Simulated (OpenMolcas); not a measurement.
# Excited-state calculation, with input and output: GaHClO

GaHClO, multiplicity 2, set up with CASPT2/ANO-RCC-VDZP, DKH2 (OpenMolcas 26.06).

The geometry comes from this level: GFN2-xTB.

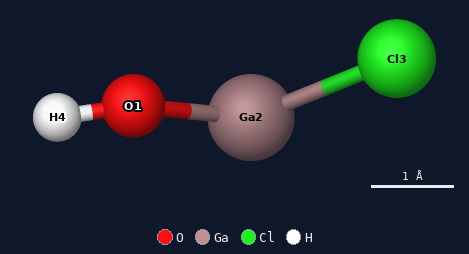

Figure 1. The structure as given in the input (ball-and-stick view, seen at an oblique angle; atoms are numbered from 1 in the order of the input). Sticks mark near contacts.

Input file:
```
* ClGaHO CASPT2

&GATEWAY
 XBAS
 O.ANO-RCC-VDZP
 Ga.ANO-RCC-VDZP
 Cl.ANO-RCC-VDZP
 H.ANO-RCC-VDZP
 End of Basis
 ZMAT
 O1
 Ga2 1 1.751828
 Cl3 2 2.176834 1 113.7395
 H4 1 0.952753 2 149.1168 3 -178.18592
 End of ZMAT

&SEWARD
 Relativistic
 R02E00

&RASSCF
 FileOrb
 $CurrDir/step2.RasOrb
 Spin
 2
 Nactel
 4 0 0
 Inactive
 26
 Ras2
 5
 CIRoot
 2 2 1
 OrbListing
 Nothing
 OrbAppear
 Compact

&CASPT2
 Multistate
 all
```

Hardware: 1 thread of Arm Neoverse V1, 24 GiB of memory available, shared host.

Launched with:
```bash
export MOLCAS_MEM=1860
pymolcas step13.inp > step13.log
```

Output:
```
--- Start Module: gateway ---

                                              &GATEWAY

                       available to each process: 1.9 GB of memory, 1 thread

++    Symmetry information:
      ---------------------

                    Character Table for C1

                             E
                    a        1  x, y, xy, Rz, z, xz, Ry, yz, Rx, I
--

++    Basis set information:
      ----------------------

      Basis set label: O.ANO-RCC...3S2P1D.

      Electronic valence basis set:
      ------------------
      Associated Effective Charge   8.000000 au
      Associated Actual Charge      8.000000 au
      Nuclear Model: Point charge

      Shell  nPrim  nBasis  Cartesian Spherical Contaminant
         s      14       3        X
         p       9       2        X
         d       4       1                 X

      Basis set label: GA.ANO-RCC...5S4P2D.

      Electronic valence basis set:
      ------------------
      Associated Effective Charge  31.000000 au
      Associated Actual Charge     31.000000 au
      Nuclear Model: Point charge

      Shell  nPrim  nBasis  Cartesian Spherical Contaminant
         s      20       5        X
         p      17       4        X
         d      11       2                 X

      Basis set label: CL.ANO-RCC...4S3P1D.

      Electronic valence basis set:
      ------------------
      Associated Effective Charge  17.000000 au
      Associated Actual Charge     17.000000 au
      Nuclear Model: Point charge

      Shell  nPrim  nBasis  Cartesian Spherical Contaminant
         s      17       4        X
         p      12       3        X
         d       5       1                 X

      Basis set label: H.ANO-RCC...2S1P.

      Electronic valence basis set:
      ------------------
      Associated Effective Charge   1.000000 au
      Associated Actual Charge      1.000000 au
      Nuclear Model: Point charge

      Shell  nPrim  nBasis  Cartesian Spherical Contaminant
         s       8       2        X
         p       4       1        X
--

++    Molecular structure info:
      -------------------------

                    ************************************************
                    **** Cartesian Coordinates / bohr, angstrom ****
                    ************************************************

     Center  Label                x              y              z                     x              y              z
        1      O1               0.000000       0.000000       0.000000              0.000000       0.000000       0.000000
        2      GA2              0.000000       0.000000       3.310475              0.000000       0.000000       1.751828
        3      CL3              3.765547       0.000000       4.966532              1.992642       0.000000       2.628176
        4      H4              -0.923685       0.029255      -1.545167             -0.488793       0.015481      -0.817667

                    ***************************************
                    *    InterNuclear Distances / bohr    *
                    ***************************************

               1 O1            2 GA2           3 CL3           4 H4
    1 O1       0.000000
    2 GA2      3.310475        0.000000
    3 CL3      6.232639        4.113620        0.000000
    4 H4       1.800442        4.942804        8.024462        0.000000

                    *******************************************
                    *    InterNuclear Distances / angstrom    *
                    *******************************************

               1 O1            2 GA2           3 CL3           4 H4
    1 O1       0.000000
    2 GA2      1.751828        0.000000
    3 CL3      3.298170        2.176834        0.000000
    4 H4       0.952753        2.615619        4.246362        0.000000
--

            Nuclear Potential Energy            237.67895366 au

--- Stop Module: gateway /rc=_RC_ALL_IS_WELL_ ---

--- Start Module: seward ---

                                              &SEWARD

                       available to each process: 1.9 GB of memory, 1 thread

               SEWARD will generate:
                  Multipole Moment integrals up to order  2
                  Kinetic Energy integrals
                  Nuclear Attraction integrals (point charge)
                  One-Electron Hamiltonian integrals
                  Velocity integrals
                  Relativistic Douglas-Kroll-Hess integrals:
                    - Parametrization         : EXP
                    - DKH order of Hamiltonian: 2
                    - DKH order of Properties : 0
                         - multipole moment operators
                         - electric potential operators
                         - contact operators
                  Orbital angular momentum around (  1.0815   0.0002   3.3110 )
                  Velocity quadrupole around (  1.0815   0.0002   3.3110 )
                  Atomic mean-field integrals
                  Two-Electron Repulsion integrals

                   Integrals are discarded if absolute value <: 1.00E-14
                   Integral cutoff threshold is set to       <: 1.00E-16

            Nuclear Potential Energy            237.67895366 au

      Basis set specifications :
      Symmetry species         a
      Basis functions           64

--- Stop Module: seward /rc=_RC_ALL_IS_WELL_ ---
--- Module seward spent 4 seconds ---

--- Start Module: rasscf ---

                                              &RASSCF

                       available to each process: 1.9 GB of memory, 1 thread

 ******************** ERROR *********************
 ###############################################################################
 ###    ERROR: No such wave function.                                        ###
 ###############################################################################
 The following combined specifications are wrong.
 Nr of active electrons NACTEL=   4
 Nr of active orbitals     NAC=   5
 Spin degeneracy         ISPIN=   2
 There can be no such wave function.
 ************************************************
--- Stop Module: rasscf /rc=_RC_INPUT_ERROR_ ---

.####################.
.# User input error #.
.####################.

    Timing: Wall=5.21 User=4.75 System=0.45
```

Outcome:

```csv
quantity,value
outcome,refused by the program
basis functions,64
```

What went wrong:

Some settings of this run were drawn to be unusual or wrong (dnel set to -1 (from default)). The program refused the input.

The OpenMolcas run behind this (4 atoms in its input) lasted 5.7 s of wall time on one thread of Arm Neoverse V1. The machine was shared with other jobs, which can slow a run.
